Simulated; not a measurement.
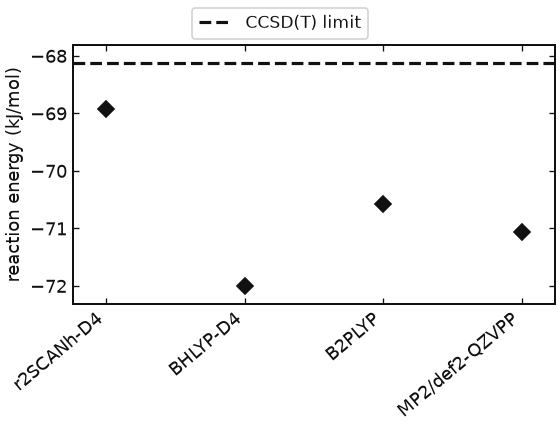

Electronic reaction energy of AlPH₃F ([F][AlH][PH2]) + H₂S (S) → AlH₂SF ([F][AlH][SH]) + PH₃ (P) (SMILES in brackets) at several levels (functionals in def2-TZVPP unless a basis is named), isolated molecules at PBE0-D4 triple-zeta geometries, minima by their frequencies, no zero-point or thermal terms. The line is frozen-core CCSD(T) at the basis limit (MP2 extrapolated from triple and quadruple zeta, plus CCSD(T) less MP2 in a smaller set). B2PLYP holds a correlation term that converges slowly with the basis, so part of the distance to the limit is basis error. No dispersion term is added to B2PLYP. The distance of MP2/def2-QZVPP to the limit includes basis error.

> What do zero-point energy and temperature add?

Zero-point change 3.2 kJ/mol; at 298.15 K and 1 bar the CCSD(T) limit plus thermal terms gives an enthalpy of reaction of −66.5 and a free energy of −63.8 kJ/mol (harmonic PBE0-D4 modes, ideal gas).

> What range do the values span, the line included?

From −72.0 kJ/mol (BHLYP-D4) to −68.1 kJ/mol (CCSD(T) limit).
